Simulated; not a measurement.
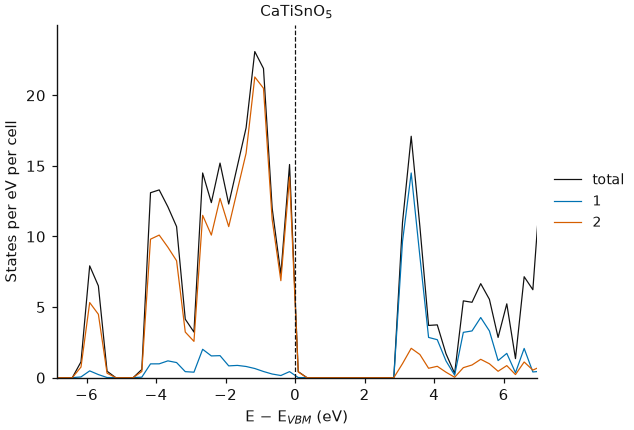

Density of states. Energies are counted from the top of the valence band. The partial curves are projected on Löwdin-orthogonalised atomic shells.

Structure: CaTiSnO5, space group C2/c (No. 15), 16 atoms in the cell, a structure borrowed from another compound.

DFT with r2SCAN, PAW plane waves, no spin polarisation, 5×5×4 k mesh, Fermi-Dirac smearing of 0.14 eV.

The numbered curves are projections. Which is which? The candidates: O 2p, Ti 3d.

Answer. 1 is Ti 3d; 2 is O 2p.

Metal or insulator, going by the density of states?

Answer. There is a gap; over the k points computed it is 2.95 eV.

The structure was built from a prototype or by substitution, so it need not be a known phase. The atoms aren't at rest in this cell (largest force 11.2 eV/Å), so the relaxed material can differ. The cell is at 24 GPa in this functional.

Run time: the run behind this (16 atoms in its input) took 42 s on one thread (processor not recorded). The program was a development build.
